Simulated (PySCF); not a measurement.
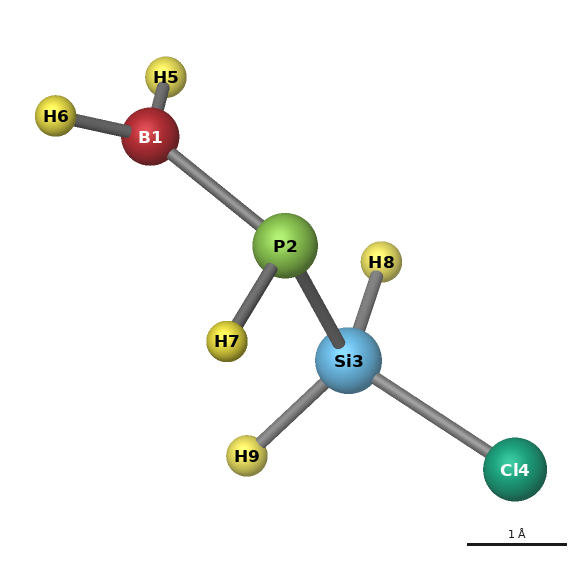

The view is orthographic, and the bar gives the scale. The computed structure is the end point of a PBE0-D3(BJ)/def2-SVP optimisation. No frequency run is at hand to confirm it as a minimum.

Reconstruct the coordinates (Å) as seen: x to the right, y up, z towards the viewer, origin at the mean of the atomic positions.

```xyz
9
BClH5PSi
B   -1.15   1.39   0.46
P    0.21   0.29   1.06
Si   0.85  -0.88  -0.74
Cl   2.54  -1.98  -0.26
H   -0.99   1.99  -0.58
H   -2.11   1.60   1.16
H   -0.37  -0.68   1.91
H    1.19   0.12  -1.79
H   -0.17  -1.84  -1.22
```

The PBE0-D3(BJ)/def2-SVP geometry optimisation behind this (9 atoms in its input) took 36 s of wall time on one thread (processor not recorded).
